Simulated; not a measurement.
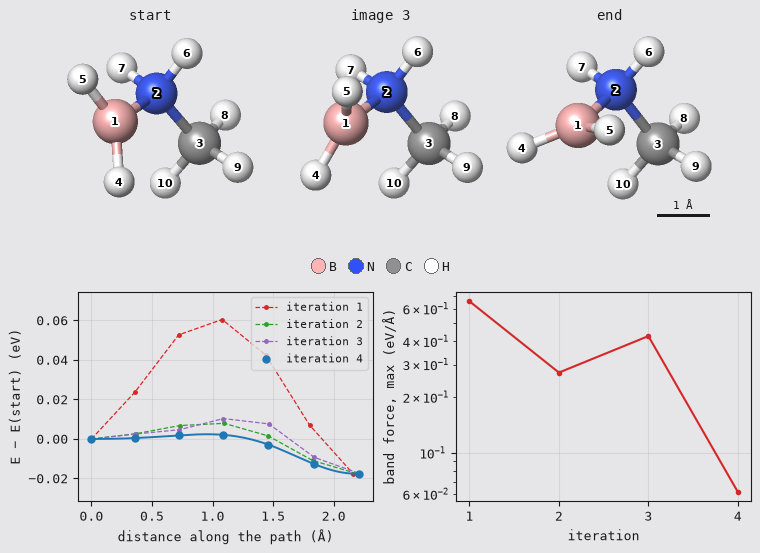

A nudged-elastic-band calculation for CH7BN (charge +1). Images are numbered from 0 (start) to 6 (end). The plot follows the band through its iterations. Style: ball-and-stick. Shown from a free direction.

Level of theory: RKS B3LYP/def2-SVP. Run with 5 movable images; climbing image; force threshold 0.2 eV/Å; iteration limit 60; starting path by image-dependent pair potential.

> Did the band converge, and can the barrier be trusted?

The run is converged, with reservations. The band converged in 4 iterations. The largest component of the band force went from 0.66 to 0.062 eV/Å. The climbing image converged on the top of the path. Its curvatures weren't checked. So low a barrier is close to what the force threshold can resolve. The force threshold is loose. The first iteration put the highest image at 0.060 eV. The energy climbs by 0.002 eV to image 3 and then falls by 0.020 eV, so the end point sits at −0.018 eV. Images 2 and 3 are nearly level, so the maximum lies between them.

Cost: 55 s on 1 thread of Arm Neoverse V2 (shared host), peak memory 0.15 GiB.
